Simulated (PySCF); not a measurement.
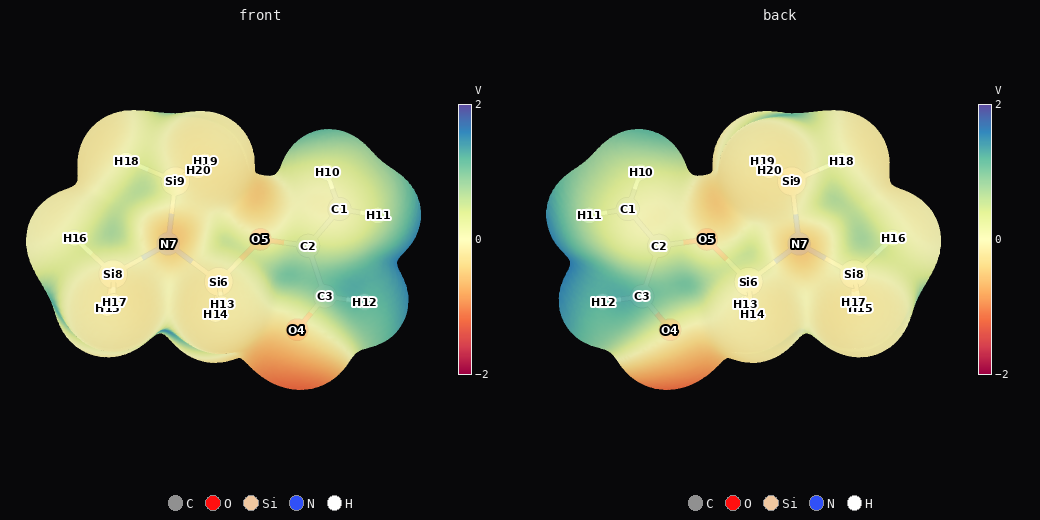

C3H11NO2Si3 (SMILES C=C(C=O)O[SiH2]N([SiH3])[SiH3]). The electrostatic potential painted on the density surface at 0.002 e/bohr³, seen from the front and from behind; the colour scale runs from red (negative) to blue (positive).

Geometry: GFN2-xTB.

Computed with PySCF 2.14.0, PBE0/pcSseg-1, SCF density, gas phase, non-relativistic.

```xyz
20

C     2.6651    1.3007    1.7295
C     2.1092    0.3333    0.9867
C     2.9086   -0.7677    0.4424
O     2.4182   -1.6475   -0.2211
O     0.8161    0.3029    0.6964
Si    0.0273   -0.8275   -0.2044
N    -1.5611   -0.1372   -0.1079
Si   -2.7724   -1.0190   -0.9791
Si   -1.8179    1.3331    0.7945
H     2.0677    2.1027    2.1241
H     3.7168    1.2981    1.9472
H     3.9842   -0.7443    0.6754
H    -0.0002   -2.1260    0.4610
H     0.4484   -0.7995   -1.6011
H    -2.4131   -1.0505   -2.3990
H    -4.0494   -0.3433   -0.7738
H    -2.8117   -2.3920   -0.4711
H    -3.2462    1.6273    0.6824
H    -1.4571    1.1351    2.2013
H    -1.0376    2.4319    0.2167
```

**Where is the surface potential most negative and most positive?**

The most negative region (about −1.2 V, or −28 kcal/mol for a unit charge) lies over O4, the most positive (about +1.6 V, or +37 kcal/mol for a unit charge) over H11 and H12. O4 is a likely acceptor of a hydrogen bond.

**What dipole moment does the calculation give?**

Its dipole moment is 3.10 D.

The PBE0/pcSseg-1 NMR shielding run behind this (20 atoms in its input) needed 2.2 min of wall time on one thread of Arm Neoverse N1, with a peak memory of 1.1 GiB. The host was shared with other jobs.
